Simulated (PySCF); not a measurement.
# Single-point calculation, with input and output: CH₆O₂Si

CH₆O₂Si, computed with HF/6-31G*, RHF (PySCF 2.14.0).

The geometry comes from this level: PBE0-D4/def2-TZVP.

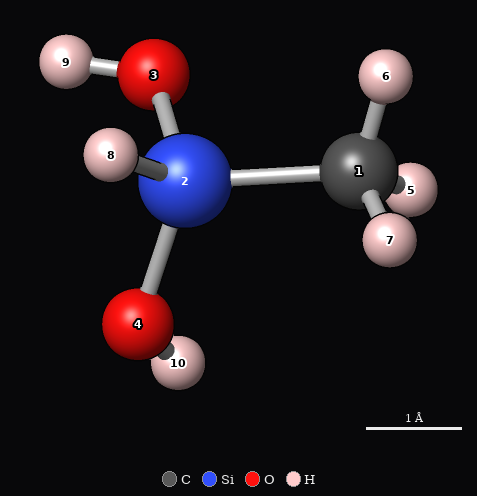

The structure (ball-and-stick view, seen at a tilt; atoms are numbered from 1 in the order of the input).

### Input file (calc.py)
```python
from pyscf import gto, scf

system = gto.M(
    atom='''
C     -2.443416     0.657247    -0.276656
Si     0.977933     0.340151     0.390795
O      1.229078    -2.184523     2.193594
O      2.692860     0.110549    -2.195106
H     -3.176819    -1.038971    -1.201110
H     -3.502418     0.924265     1.475498
H     -2.805109     2.274852    -1.506868
H      2.057156     2.588736     1.671841
H      2.875218    -2.583067     2.834211
H      2.252743    -1.185992    -3.380531
''',
    unit='bohr',
    max_memory=1860,
    basis='6-31g*',
    spin=0,
    verbose=3,
    charge=0,
)

calc0 = scf.RHF(system)
calc0.conv_tol = 1e-08
calc0.kernel()

e_final = calc0.e_tot
print('E = %.10f Eh' % e_final)
```

Launch command:
```bash
OMP_NUM_THREADS=1 python calc.py
```

### Output
```
converged SCF energy = -480.095686917423
E = -480.0956869174 Eh
```

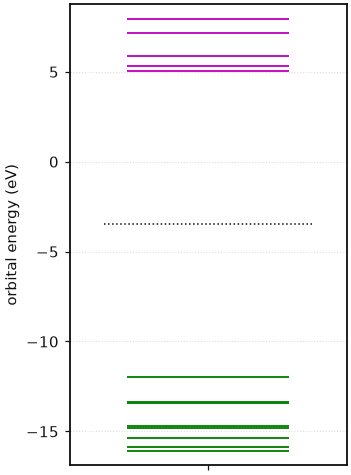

Orbital energies near the frontier; the dotted line parts filled from empty levels, and levels within 0.02 eV of each other stand side by side. Highest filled −11.96 eV, lowest empty 5.03 eV, 16.99 eV apart.

### Summary

| quantity | value |
| --- | --- |
| outcome | converged |
| total energy | −480.095687 hartree |
| basis functions | 72 |
| HOMO | −11.96 eV |
| LUMO | 5.03 eV |
| dipole moment | 0.96 D |
| hardware | 1 thread of Arm Neoverse V1, 24 GiB of memory available, shared host |
| wall time | 1.8 s |
| peak memory | 0.13 GiB |
